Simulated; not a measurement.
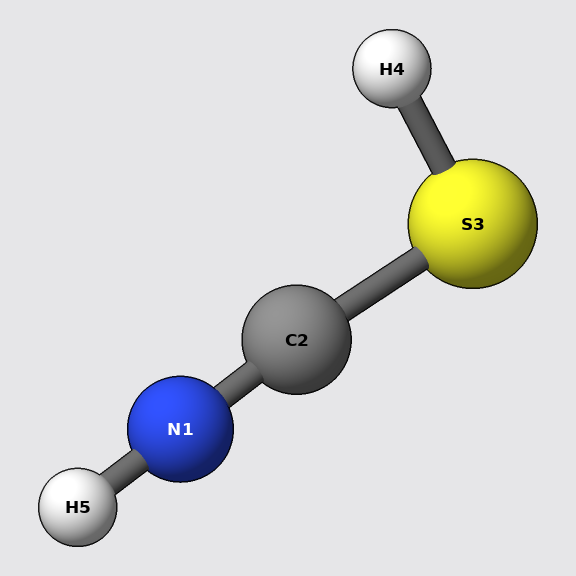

The questions are on Mulliken charges. The species has charge +1 and is a spin singlet. The geometry was computed by an optimisation with PBE0-D4/def2-TZVP. No frequency run is at hand to confirm it as a minimum. Method: RKS PBE0-D4/def2-TZVP.

List the Mulliken charges.

| atom | value (e) |
| --- | --- |
| N1 | 0.03 |
| C2 | 0.13 |
| S3 | 0.18 |
| H4 | 0.25 |
| H5 | 0.39 |

Mulliken values depend strongly on the basis set and can even reverse the polarity of a bond.

Run time: the PBE0-D4/def2-TZVP run behind this (5 atoms in its input) needed 12 s of wall time on 2 threads of Arm Neoverse V2. The host was shared, and the program was a development build.
